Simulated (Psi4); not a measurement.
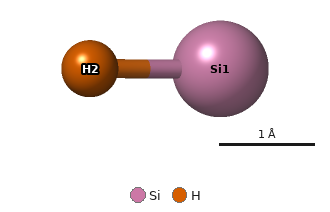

**Figure 1.** The structure as given in the input (ball-and-stick view, seen at an oblique angle; atoms are numbered from 1 in the order of the input).

## Run report: SiH (charge +1), single-point calculation

System: SiH, charge +1.
Method: CCSD(T)/pcseg-4, RHF (Psi4 1.11).

The geometry is that of the parent species in another charge or spin state. The geometry comes from this level: PBE0-D4/def2-TZVP.

**Input (hsi.dat)**
```
memory 1.6 GB

molecule molecule1 {
  1 1
  Si     0.000000     0.000000    -0.007580
  H      0.000000     0.000000     1.524140
  symmetry c1
}

set {
  basis pcseg-4
  puream true
  scf_type df
  num_frozen_docc 5
  cc_type df
}

e, wfn = energy('ccsd(t)', return_wfn=True)
```

Launch command:
```bash
psi4 hsi.dat hsi.out -n 1
```

**Log**
```
Psi4 1.11 release

    For method 'CCSD(T)', SCF Algorithm Type (re)set to DISK_DF.

   => Loading Basis Set <=

    Name: PCSEG-4
    Role: ORBITAL
    Keyword: BASIS

         ---------------------------------------------------------
                                   SCF
                              RHF Reference
                        1 Threads,   1525 MiB Core
         ---------------------------------------------------------

  ==> Geometry <==

    Molecular point group: c1
    Full point group: C_inf_v

    Geometry (in Angstrom), charge = 1, multiplicity = 1:

       Center              X                  Y                   Z               Mass
    ------------   -----------------  -----------------  -----------------  -----------------
         SI           0.000000000000     0.000000000000    -0.053259237182    27.976926534650
         H            0.000000000000     0.000000000000     1.478460762818     1.007825032230

  Running in c1 symmetry.

  Rotational constants: A = ************  B =      7.38622  C =      7.38622 [cm^-1]
  Rotational constants: A = ************  B = 221433.26922  C = 221433.26922 [MHz]
  Nuclear repulsion =    4.836707067466639

  Charge       = 1
  Multiplicity = 1
  Electrons    = 14
  Nalpha       = 7
  Nbeta        = 7

  ==> Algorithm <==

  SCF Algorithm Type is DISK_DF.
  DIIS enabled.
  MOM disabled.
  Fractional occupation disabled.
  Guess Type is SAD.
  Energy threshold   = 1.00e-08
  Density threshold  = 1.00e-08
  Integral threshold = 1.00e-12

  ==> Primary Basis <==

  Basis Set: PCSEG-4
    Blend: PCSEG-4
    Number of shells: 42
    Number of basis functions: 166
    Number of Cartesian functions: 218
    Spherical Harmonics?: true
    Max angular momentum: 5

   => Loading Basis Set <=

    Name: (PCSEG-4 AUX)
    Role: JKFIT
    Keyword: DF_BASIS_SCF

  ==> Integral Setup <==

  ==> DiskDFJK: Density-Fitted J/K Matrices <==

    J tasked:                  Yes
    K tasked:                  Yes
    wK tasked:                  No
    Integrals threads:           1
    Memory [MiB]:             1144
    Algorithm:                Core
    Integral Cache:           SAVE
    Schwarz Cutoff:          1E-12
    Fitting Condition:       1E-10

   => Auxiliary Basis Set <=

  Basis Set: (PCSEG-4 AUX)
    Blend: CC-PV5Z-JKFIT
    Number of shells: 60
    Number of basis functions: 264
    Number of Cartesian functions: 373
    Spherical Harmonics?: true
    Max angular momentum: 6

  Minimum eigenvalue in the overlap matrix is 1.1473303984E-04.
  Reciprocal condition number of the overlap matrix is 1.8190410501E-05.
    Using symmetric orthogonalization.

  ==> Pre-Iterations <==

  SCF Guess: Superposition of Atomic Densities via on-the-fly atomic UHF (no occupation information).

   -------------------------
    Irrep   Nso     Nmo
   -------------------------
     A        166     166
   -------------------------
    Total     166     166
   -------------------------

  ==> Iterations <==

                           Total Energy        Delta E     RMS |[F,P]|

   @DF-RHF iter SAD:  -288.81706990963932   -2.88817e+02   0.00000e+00
   @DF-RHF iter   1:  -289.13717213060204   -3.20102e-01   9.23069e-04 ADIIS/DIIS
   @DF-RHF iter   2:  -289.16093925328687   -2.37671e-02   1.76379e-04 ADIIS/DIIS
   @DF-RHF iter   3:  -289.16190159300066   -9.62340e-04   3.19252e-05 DIIS
   @DF-RHF iter   4:  -289.16193328731003   -3.16943e-05   5.68876e-06 DIIS
   @DF-RHF iter   5:  -289.16193451838393   -1.23107e-06   1.24890e-06 DIIS
   @DF-RHF iter   6:  -289.16193457558609   -5.72022e-08   1.22050e-07 DIIS
   @DF-RHF iter   7:  -289.16193457621068   -6.24595e-10   2.25144e-08 DIIS
   @DF-RHF iter   8:  -289.16193457622808   -1.73941e-11   5.66598e-09 DIIS
  Energy and wave function converged.

  ==> Post-Iterations <==

    Orbital Energies [Eh]
    ---------------------

    Doubly Occupied:

       1A    -69.111051     2A     -6.491847     3A     -4.590909
       4A     -4.590909     5A     -4.589770     6A     -0.916997
       7A     -0.661748

    Virtual:

       8A     -0.255027     9A     -0.255027    10A     -0.097505
      11A     -0.076848    12A     -0.050436    13A     -0.050436
      14A     -0.049065    15A      0.034248    16A      0.034248
      17A      0.046064    18A      0.046064    19A      0.050045
      20A      0.169799    21A      0.188833    22A      0.214213
      23A      0.214213    24A      0.255927    25A      0.255927
      26A      0.275678    27A      0.444366    28A      0.526844
      29A      0.526844    30A      0.533839    31A      0.533839
      32A      0.578048    33A      0.609241    34A      0.609241
      35A      0.648900    36A      0.648900    37A      0.665896
      38A      0.816561    39A      0.816561    40A      0.899967
      41A      0.931879    42A      0.931879    43A      0.996868
      44A      0.996868    45A      1.042027    46A      1.042027
      47A      1.109935    48A      1.138056    49A      1.352212
      50A      1.353909    51A      1.353909    52A      1.765945
      53A      1.765945    54A      1.808156    55A      1.808156
      56A      1.816921    57A      1.816921    58A      1.831821
      59A      1.831821    60A      1.878466    61A      1.972544
      62A      1.993828    63A      1.993828    64A      2.296854
      65A      2.296854    66A      2.300645    67A      2.300645
      68A      2.313156    69A      2.336844    70A      2.336844
      71A      2.479808    72A      2.481264    73A      2.481264
      74A      2.818936    75A      2.818936    76A      2.958066
      77A      3.180433    78A      3.180433    79A      3.332945
      80A      3.332945    81A      3.414219    82A      3.510342
      83A      3.510342    84A      3.669219    85A      3.711913
      86A      3.711913    87A      3.889903    88A      3.889903
      89A      4.225414    90A      4.225414    91A      4.246381
      92A      4.246381    93A      4.280468    94A      4.440759
      95A      4.440759    96A      4.662677    97A      4.662677
      98A      4.778259    99A      5.136882   100A      5.136882
     101A      5.148347   102A      5.148347   103A      5.151938
     104A      5.151938   105A      5.326156   106A      5.427292
     107A      5.745690   108A      5.745690   109A      6.473254
     110A      6.473254   111A      6.506623   112A      6.506623
     113A      6.605716   114A      6.605716   115A      6.661169
     116A      6.881615   117A      6.881615   118A      7.878757
     119A      8.371633   120A      8.371633   121A      8.814567
     122A      8.814567   123A      9.087049   124A      9.087049
     125A      9.113735   126A      9.195798   127A      9.195798
     128A      9.275563   129A      9.275563   130A      9.685420
     131A      9.881233   132A      9.881233   133A     10.403146
     134A     12.474121   135A     12.474121   136A     12.771420
     137A     12.771420   138A     13.118576   139A     13.118576
     140A     13.314293   141A     15.809907   142A     15.809907
     143A     15.890443   144A     15.890443   145A     16.394009
     146A     16.965722   147A     16.965722   148A     16.977832
     149A     16.977832   150A     17.120513   151A     17.120513
     152A     17.534628   153A     17.534628   154A     17.566447
     155A     20.463943   156A     23.425530   157A     23.425530
     158A     24.224987   159A     56.570690   160A     56.570690
     161A     56.656206   162A     56.656206   163A     56.989866
     164A     91.301174   165A     91.301174   166A     91.783541

    Final Occupation by Irrep:
              A
    DOCC [     7 ]
    NA   [     7 ]
    NB   [     7 ]

  @DF-RHF Final Energy:  -289.16193457622808

   => Energetics <=

    Nuclear Repulsion Energy =              4.8367070674666390
    One-Electron Energy =                -406.0908246711119318
    Two-Electron Energy =                 112.0921830274172066
    Total Energy =                       -289.1619345762280773

Computation Completed

Properties will be evaluated at   0.000000,   0.000000,   0.000000 [a0]

Properties computed using the SCF density matrix

 Multipole Moments:

 ------------------------------------------------------------------------------------
     Multipole            Electronic (a.u.)      Nuclear  (a.u.)        Total (a.u.)
 ------------------------------------------------------------------------------------

 L = 1.  Multiply by 2.5417464519 to convert [e a0] to [Debye]
 Dipole X            :         -0.0000000            0.0000000           -0.0000000
 Dipole Y            :          0.0000000            0.0000000            0.0000000
 Dipole Z            :         -1.1870034            1.3848507            0.1978473
 Magnitude           :                                                    0.1978473

 ------------------------------------------------------------------------------------

	total time  =          3 seconds =       0.05 minutes
  Constructing Basis Sets for FNOCC...

   => Loading Basis Set <=

    Name: (PCSEG-4 AUX)
    Role: JKFIT
    Keyword: DF_BASIS_SCF

   => Loading Basis Set <=

    Name: (PCSEG-4 AUX)
    Role: RIFIT
    Keyword: DF_BASIS_CC

        *******************************************************
        *                                                     *
        *                       DF-CCSD                       *
        *                 Density-fitted CCSD                 *
        *                                                     *
        *                                                     *
        *******************************************************

  ==> 3-index integrals <==

 => Primary Basis Set <=

  Basis Set: PCSEG-4
    Blend: PCSEG-4
    Number of shells: 42
    Number of basis functions: 166
    Number of Cartesian functions: 218
    Spherical Harmonics?: true
    Max angular momentum: 5

 => Auxiliary Basis Set <=

  Basis Set: (PCSEG-4 AUX)
    Blend: CC-PV5Z-RI
    Number of shells: 69
    Number of basis functions: 321
    Number of Cartesian functions: 461
    Spherical Harmonics?: true
    Max angular momentum: 6

  DFTensor Memory: Qso construction needs 0.133 GiB; user supplied 1.416 GiB.
    Number of auxiliary functions:         321

  ==> Memory <==

        Total memory available:              1.490 [GiB]
        CCSD memory requirements:            0.130 [GiB]
            3-index integrals:               0.061 [GiB]
            CCSD intermediates:              0.069 [GiB]
        (T) algorithm:                       0.002 [GiB] (low-memory)

  ==> Input parameters <==

        Freeze core orbitals?                 yes
        Use frozen natural orbitals?           no
        r_convergence:                  1.000e-07
        e_convergence:                  1.000e-06
        Number of DIIS vectors:                 8
        Number of frozen core orbitals:         5
        Number of active occupied orbitals:     2
        Number of active virtual orbitals:    159
        Number of frozen virtual orbitals:      0

  Begin singles and doubles coupled cluster iterations

   Iter  DIIS          Energy       d(Energy)          |d(T)|     time
      0   0 1   -0.0757875355   -0.0757875355    0.1912203613        1
      1   1 1   -0.0877934771   -0.0120059416    0.0559702443       10
      2   2 1   -0.0924708487   -0.0046773716    0.0266408110        7
      3   3 1   -0.0959246425   -0.0034537938    0.0137285373        8
      4   4 1   -0.0960046364   -0.0000799939    0.0020154209        7
      5   5 1   -0.0960201679   -0.0000155315    0.0006370297        6
      6   6 1   -0.0960073855    0.0000127823    0.0002126127        7
      7   7 1   -0.0960107121   -0.0000033266    0.0000700201        7
      8   8 1   -0.0960114471   -0.0000007350    0.0000133434        9
      9   8 2   -0.0960110943    0.0000003528    0.0000029243        9
     10   8 3   -0.0960111498   -0.0000000555    0.0000008118        7
     11   8 4   -0.0960111394    0.0000000103    0.0000002499        6
     12   8 5   -0.0960111447   -0.0000000052    0.0000000542        8

  CCSD iterations converged!

        T1 diagnostic:                        0.011663914324
        D1 diagnostic:                        0.020457029257

        OS MP2 correlation energy:           -0.071547545896
        SS MP2 correlation energy:           -0.004239989604
        MP2 correlation energy:              -0.075787535500
      * MP2 total energy:                  -289.237722111728

        OS CCSD correlation energy:          -0.091437614918
        SS CCSD correlation energy:          -0.004573529736
        CCSD correlation energy:             -0.096011144654
      * CCSD total energy:                 -289.257945720882

  Total time for CCSD iterations:      89.33 s (user)
                                        0.87 s (system)
                                          92 s (total)

  Time per iteration:                   7.44 s (user)
                                        0.07 s (system)
                                        7.67 s (total)

	total time  =         94 seconds =       1.57 minutes

        *******************************************************
        *                                                     *
        *                      CCSD(T)                        *
        *                                                     *
        *******************************************************

        Using low-memory algorithm.

        num_threads:                      1
        available memory:        1525.88 mb
        memory requirements:        1.56 mb

        Number of abc combinations: 682640

        Computing (T) correction...

        % complete  total time
              10.0         1 s
              20.0         2 s
              30.0         3 s
              40.0         4 s
              50.0         5 s
              60.0         5 s
              70.0         6 s
              80.0         7 s
              90.0         8 s

        (T) energy                            -0.001814489071

        CCSD(T) correlation energy            -0.097825633726
      * CCSD(T) total energy                -289.259760209954

	total time  =          9 seconds =       0.15 minutes

	total time  =          9 seconds =       0.15 minutes

    Psi4 run time: 0:01:45.99
```

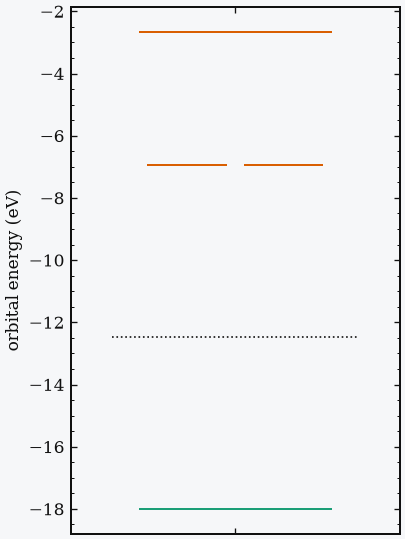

**Figure 2.** Orbital energies near the frontier (SCF reference); the dotted line parts filled from empty levels, and levels within 0.02 eV of each other stand side by side. Highest filled −18.01 eV, lowest empty −6.94 eV, 11.07 eV apart.

**Key numbers**

| quantity | value |
| --- | --- |
| outcome | converged |
| total energy | −289.259760 hartree |
| SCF energy | −289.161935 hartree |
| MP2 energy | −289.237722 hartree |
| CCSD energy | −289.257946 hartree |
| correlation energy | −0.097826 hartree |
| (T) correction | −0.001814 hartree |
| basis functions | 166 |
| T1 diagnostic | 0.012 |
| HOMO of the SCF reference | −18.01 eV |
| LUMO of the SCF reference | −6.94 eV |
| hardware | 1 thread of Intel Xeon @ 2.70GHz, 189 GiB of memory available, shared host |
| wall time | 1.8 min |
| peak memory | 0.64 GiB |
